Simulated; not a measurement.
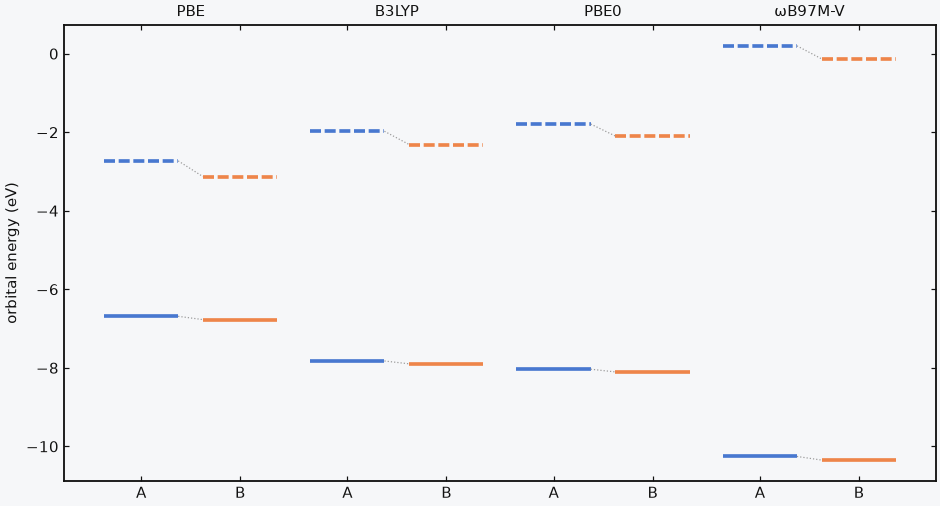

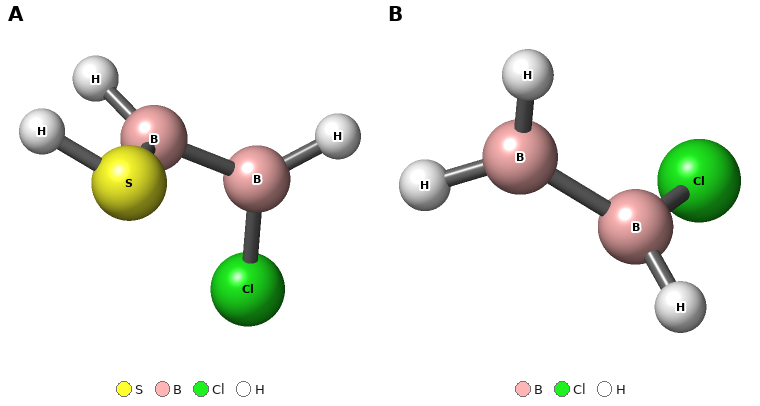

One change: A, B₂H₃SCl (SMILES SBBCl), becomes B, B₂H₃Cl (SMILES BBCl). SH on B is replaced by H. HOMO (solid) and LUMO (dashed) computed in def2-TZVPP at PBE0-D4/def2-TZVP geometries, both minima by their frequencies, gas phase. Empty levels above zero depend strongly on the basis.

What does the change do to HOMO and LUMO?

PBE: the HOMO falls by 0.08 eV, the LUMO falls by 0.40 eV, and the separation goes from 3.96 to 3.64 eV. B3LYP: the HOMO falls by 0.07 eV, the LUMO falls by 0.34 eV, and the separation goes from 5.85 to 5.58 eV. PBE0: the HOMO falls by 0.07 eV, the LUMO falls by 0.31 eV, and the separation goes from 6.24 to 6.01 eV. ωB97M-V: the HOMO falls by 0.09 eV, the LUMO falls by 0.33 eV, and the separation goes from 10.46 to 10.22 eV.

Do the functionals agree on the effect?

They agree on the direction for both levels; the HOMO shift lies between −0.09 and −0.07 eV and the LUMO shift between −0.40 and −0.31 eV, while the separations themselves differ by up to 6.6 eV between functionals.

Known limits of this run: one conformer of each flexible molecule.
